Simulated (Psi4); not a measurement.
# Single-point calculation, with input and output: AlClOF (charge +1)

System: AlClOF, charge +1.
Method: PBE0/def2-TZVPD, RKS (Psi4 1.11).

The geometry was optimised with PBE0/def2-TZVPD.

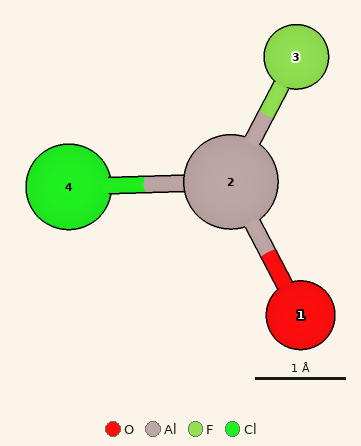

Figure 1. The structure as given in the input (ball-and-stick view, seen at a tilt; atoms are numbered from 1 in the order of the input). Sticks mark near contacts. Bond lengths as drawn: Al–Cl 2.06 Å, Al–F 1.63 Å and Al–O 1.72 Å.

The input (job.py):
```python
import psi4

psi4.set_memory(1600000000)
psi4.set_num_threads(1)
psi4.set_output_file('alclfo.out', False)

m = psi4.geometry("""
1 1
O      0.996793     0.588284     1.297257
Al     0.061806    -0.092708     0.017664
F      0.278347    -1.668515    -0.347643
Cl    -1.279360     1.112581    -0.985451
symmetry c1
""")

psi4.set_options(dict(basis='def2-TZVPD'))

e = psi4.energy("PBE0")
print(f'PBE0 energy: {e:.10f} Eh')
```

Command:
```bash
python job.py
```

Log:
```
Psi4 1.11 release

   => Loading Basis Set <=

    Name: DEF2-TZVPD
    Role: ORBITAL
    Keyword: BASIS

         ---------------------------------------------------------
                                   SCF
                              RKS Reference
                        1 Threads,   1525 MiB Core
         ---------------------------------------------------------

  ==> Geometry <==

    Molecular point group: c1
    Full point group: C1

    Geometry (in Angstrom), charge = 1, multiplicity = 1:

       Center              X                  Y                   Z               Mass
    ------------   -----------------  -----------------  -----------------  -----------------
         O            1.222061490033     0.442687050418     1.501897776277    15.994914619570
         AL           0.287074490033    -0.238304949582     0.222304776277    26.981538530000
         F            0.503615490033    -1.814111949582    -0.143002223723    18.998403162730
         CL          -1.054091509967     0.966984050418    -0.780810223723    34.968852682000

  Running in c1 symmetry.

  Rotational constants: A =      0.23387  B =      0.10757  C =      0.07368 [cm^-1]
  Rotational constants: A =   7011.09854  B =   3224.92400  C =   2208.89119 [MHz]
  Nuclear repulsion =  186.674092151055675

  Charge       = 1
  Multiplicity = 1
  Electrons    = 46
  Nalpha       = 23
  Nbeta        = 23

  ==> Algorithm <==

  SCF Algorithm Type is DF.
  DIIS enabled.
  MOM disabled.
  Fractional occupation disabled.
  Guess Type is SAD.
  Energy threshold   = 1.00e-06
  Density threshold  = 1.00e-06
  Integral threshold = 1.00e-12

  ==> Primary Basis <==

  Basis Set: DEF2-TZVPD
    Blend: DEF2-TZVPD
    Number of shells: 59
    Number of basis functions: 169
    Number of Cartesian functions: 193
    Spherical Harmonics?: true
    Max angular momentum: 3

  ==> DFT Potential <==

   => LibXC <=

    Version 7.1.2

   => Composite Functional: PBE0 <=

    PBE0 Hyb-GGA Exchange-Correlation Functional

    Deriv               =              1
    GGA                 =           TRUE
    Meta                =          FALSE

    Exchange Hybrid     =           TRUE
    MP2 Hybrid          =          FALSE

   => Exchange Functionals <=

    0.7500   Perdew, Burke & Ernzerhof

   => Exact (HF) Exchange <=

    0.2500               HF

   => Correlation Functionals <=

    1.0000   Perdew, Burke & Ernzerhof

   => LibXC Density Thresholds  <==

    XC_HYB_GGA_XC_PBEH:  1.00E-15

   => Molecular Quadrature <=

    Radial Scheme          =       TREUTLER
    Pruning Scheme         =           NONE
    Nuclear Scheme         =       TREUTLER

    Blocking Scheme        =         OCTREE
    BS radius alpha        =              1
    Pruning alpha          =              1
    Radial Points          =             75
    Spherical Points       =            302
    Total Points           =          88010
    Total Blocks           =            735
    Max Points             =            256
    Max Functions          =            160
    Weights Tolerance      =       1.00E-15

   => Loading Basis Set <=

    Name: (DEF2-TZVPD AUX)
    Role: JKFIT
    Keyword: DF_BASIS_SCF

  ==> Integral Setup <==

  DFHelper Memory: AOs need 0.091 GiB; user supplied 0.795 GiB.
  SCF_SUBTYPE=INCORE selected. In-core MEM_DF algorithm will be used.
  Using in-core AOs.

  ==> MemDFJK: Density-Fitted J/K Matrices <==

    J tasked:                   Yes
    K tasked:                   Yes
    wK tasked:                   No
    Memory [MiB]:               814
    Algorithm:                 Core
    Schwarz Cutoff:           1E-12
    Mask sparsity (%):       3.4313
    Fitting Condition:        1E-10

   => Auxiliary Basis Set <=

  Basis Set: (DEF2-TZVPD AUX)
    Blend: DEF2-UNIVERSAL-JKFIT
    Number of shells: 126
    Number of basis functions: 410
    Number of Cartesian functions: 496
    Spherical Harmonics?: true
    Max angular momentum: 4

  Cached 100.0% of DFT collocation blocks in 0.323 [GiB].

  Minimum eigenvalue in the overlap matrix is 4.3247464789E-04.
  Reciprocal condition number of the overlap matrix is 6.1680317800E-05.
    Using symmetric orthogonalization.

  ==> Pre-Iterations <==

  SCF Guess: Superposition of Atomic Densities via on-the-fly atomic UHF (no occupation information).

   -------------------------
    Irrep   Nso     Nmo
   -------------------------
     A        169     169
   -------------------------
    Total     169     169
   -------------------------

  ==> Iterations <==

                           Total Energy        Delta E     RMS |[F,P]|

   @DF-RKS iter SAD:  -876.64703813160781   -8.76647e+02   0.00000e+00
   @DF-RKS iter   1:  -876.02140269825895    6.25635e-01   6.84728e-03 DIIS/ADIIS
   @DF-RKS iter   2:  -865.05882889046484    1.09626e+01   2.04126e-02 DIIS/ADIIS
   @DF-RKS iter   3:  -876.39221537159426   -1.13334e+01   6.04181e-03 DIIS/ADIIS
   @DF-RKS iter   4:  -876.78743779801948   -3.95222e-01   2.79519e-03 DIIS/ADIIS
   @DF-RKS iter   5:  -876.53094403519742    2.56494e-01   4.66428e-03 DIIS/ADIIS
   @DF-RKS iter   6:  -876.92103243850602   -3.90088e-01   1.54820e-03 DIIS/ADIIS
   @DF-RKS iter   7:  -876.78433239030880    1.36700e-01   3.30549e-03 DIIS/ADIIS
   @DF-RKS iter   8:  -876.82197324972185   -3.76409e-02   2.91749e-03 DIIS/ADIIS
   @DF-RKS iter   9:  -876.81342170943140    8.55154e-03   2.99969e-03 DIIS/ADIIS
   @DF-RKS iter  10:  -876.90836632271225   -9.49446e-02   1.81139e-03 DIIS/ADIIS
   @DF-RKS iter  11:  -876.96273759926657   -5.43713e-02   1.75880e-04 DIIS/ADIIS
   @DF-RKS iter  12:  -876.96325143691911   -5.13838e-04   5.55962e-05 DIIS
   @DF-RKS iter  13:  -876.96331295844232   -6.15215e-05   2.09258e-05 DIIS
   @DF-RKS iter  14:  -876.96332606264912   -1.31042e-05   8.17433e-06 DIIS
   @DF-RKS iter  15:  -876.96332876813585   -2.70549e-06   1.91965e-06 DIIS
   @DF-RKS iter  16:  -876.96332888091592   -1.12780e-07   1.04566e-06 DIIS
   @DF-RKS iter  17:  -876.96332890221663   -2.13007e-08   2.88396e-07 DIIS
  Energy and wave function converged.

  ==> Post-Iterations <==

   Electrons on quadrature grid:
      Ntotal   =   45.9999869388 ; deviation = -1.306e-05

    Orbital Energies [Eh]
    ---------------------

    Doubly Occupied:

       1A   -102.022527     2A    -56.470850     3A    -24.992763
       4A    -19.606224     5A     -9.845943     6A     -7.578596
       7A     -7.574196     8A     -7.570800     9A     -4.499100
      10A     -3.032921    11A     -3.028312    12A     -3.027191
      13A     -1.426669    14A     -1.281703    15A     -1.135478
      16A     -0.746837    17A     -0.700544    18A     -0.694786
      19A     -0.675986    20A     -0.661361    21A     -0.660268
      22A     -0.634398    23A     -0.634293

    Virtual:

      24A     -0.566392    25A     -0.269257    26A     -0.234470
      27A     -0.154201    28A     -0.127749    29A     -0.118633
      30A     -0.090636    31A     -0.089206    32A     -0.088066
      33A     -0.085150    34A     -0.072663    35A     -0.062133
      36A     -0.048047    37A     -0.028073    38A     -0.023523
      39A     -0.014589    40A     -0.002024    41A      0.007347
      42A      0.013916    43A      0.039297    44A      0.041930
      45A      0.052618    46A      0.060846    47A      0.068269
      48A      0.070307    49A      0.095526    50A      0.097790
      51A      0.104696    52A      0.109724    53A      0.126820
      54A      0.129068    55A      0.144257    56A      0.159707
      57A      0.198901    58A      0.218952    59A      0.241547
      60A      0.258475    61A      0.274324    62A      0.296601
      63A      0.315729    64A      0.332040    65A      0.341253
      66A      0.355633    67A      0.366305    68A      0.373547
      69A      0.382380    70A      0.406566    71A      0.421496
      72A      0.427270    73A      0.447473    74A      0.452543
      75A      0.490422    76A      0.505231    77A      0.527893
      78A      0.560071    79A      0.572467    80A      0.596264
      81A      0.596780    82A      0.614624    83A      0.630775
      84A      0.661278    85A      0.665727    86A      0.689207
      87A      0.730238    88A      0.742081    89A      0.770735
      90A      0.819033    91A      0.825501    92A      0.858966
      93A      0.881964    94A      0.939580    95A      0.949663
      96A      0.970964    97A      1.039965    98A      1.094316
      99A      1.246640   100A      1.465339   101A      1.494030
     102A      1.610997   103A      1.666009   104A      1.676707
     105A      1.688135   106A      1.710673   107A      1.753622
     108A      1.769110   109A      1.776432   110A      1.801385
     111A      1.828858   112A      1.888840   113A      1.900321
     114A      1.936880   115A      2.007741   116A      2.046169
     117A      2.096402   118A      2.104149   119A      2.137658
     120A      2.141006   121A      2.157290   122A      2.194586
     123A      2.201900   124A      2.213892   125A      2.449460
     126A      2.474755   127A      2.526168   128A      2.669041
     129A      2.804680   130A      2.841121   131A      3.095894
     132A      3.225675   133A      3.437164   134A      3.629651
     135A      4.051351   136A      4.797758   137A      4.802366
     138A      4.846353   139A      4.867878   140A      4.930393
     141A      4.932516   142A      4.949709   143A      6.052189
     144A      6.067040   145A      6.194909   146A      6.271559
     147A      6.388979   148A      6.664960   149A      6.665108
     150A      6.683399   151A      6.696139   152A      6.720780
     153A      6.733745   154A      6.754477   155A      7.867489
     156A      8.273328   157A      8.294321   158A      8.344970
     159A      8.458798   160A      8.586120   161A      9.054585
     162A      9.427242   163A      9.574060   164A     10.539853
     165A     10.638935   166A     10.874915   167A     24.925981
     168A     43.212159   169A     57.028907

    Final Occupation by Irrep:
              A
    DOCC [    23 ]
    NA   [    23 ]
    NB   [    23 ]

  @DF-RKS Final Energy:  -876.96332890221663

   => Energetics <=

    Nuclear Repulsion Energy =            186.6740921510556745
    One-Electron Energy =               -1575.3115732264543567
    Two-Electron Energy =                 560.9695347746436482
    DFT Exchange-Correlation Energy =     -49.2953826014616183
    Empirical Dispersion Energy =           0.0000000000000000
    VV10 Nonlocal Energy =                  0.0000000000000000
    Total Energy =                       -876.9633289022166309

Computation Completed

Properties will be evaluated at   0.000000,   0.000000,   0.000000 [a0]

Properties computed using the SCF density matrix

 Multipole Moments:

 ------------------------------------------------------------------------------------
     Multipole            Electronic (a.u.)      Nuclear  (a.u.)        Total (a.u.)
 ------------------------------------------------------------------------------------

 L = 1.  Multiply by 2.5417464519 to convert [e a0] to [Debye]
 Dipole X            :         -0.3906326            0.2294960           -0.1611366
 Dipole Y            :         -0.3196298            1.0492768            0.7296470
 Dipole Z            :         -0.5477039            0.6507281            0.1030242
 Magnitude           :                                                    0.7542968

 ------------------------------------------------------------------------------------

	total time  =         11 seconds =       0.18 minutes
```

Standard output:
```
PBE0 energy: -876.9633289022 Eh
```

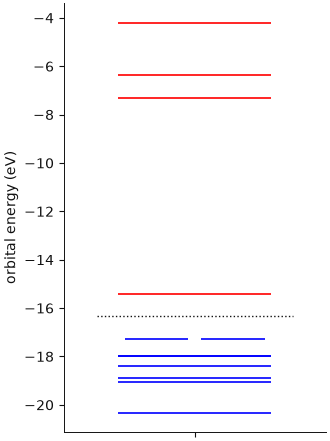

Figure 2. Orbital energies near the frontier; the dotted line parts filled from empty levels, and levels within 0.02 eV of each other stand side by side. Highest filled −17.26 eV, lowest empty −15.41 eV, 1.85 eV apart.

Key numbers:

- outcome: converged
- total energy: −876.963329 hartree
- basis functions: 169
- HOMO: −17.26 eV
- LUMO: −15.41 eV
- hardware: 1 thread of Intel Xeon @ 2.50GHz (Skylake/Cascade Lake), 96 GiB of memory available, shared host
- wall time: 12 s
- peak memory: 0.63 GiB
